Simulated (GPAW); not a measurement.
# Eigenchannels: one Ga atom in a Mo chain

The transmission of one Ga atom in a Mo chain is taken apart here into eigenchannels, independent ways through the junction (LDA in GPAW, DZP basis). They are numbered by size at each energy, so that one number can stand for different waves at different energies. The atoms stand where they were built, without relaxation. Both spins are treated alike.

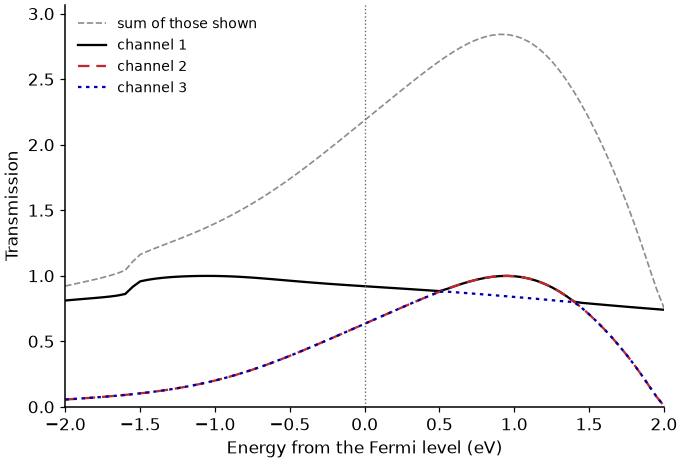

At the Fermi level channel 1, channel 2 and channel 3 pass 0.92, 0.63 and 0.63 of an electron wave for each spin. In this window channel 2 passes more than a tenth only between −1.50 and 1.90 eV. The leads are straight, evenly spaced chains, which a free chain of such atoms needn't be.

Values given without a source come from calculations.

Cost of the run (GPAW, transmission, LDA, LCAO, GaMo14, 15 atoms, k-mesh 1×1×3, basis dzp, transverse mesh 1×1): 3.6 min of wall time on 1 thread of Intel Xeon Platinum 8488C (Sapphire Rapids), shared host.
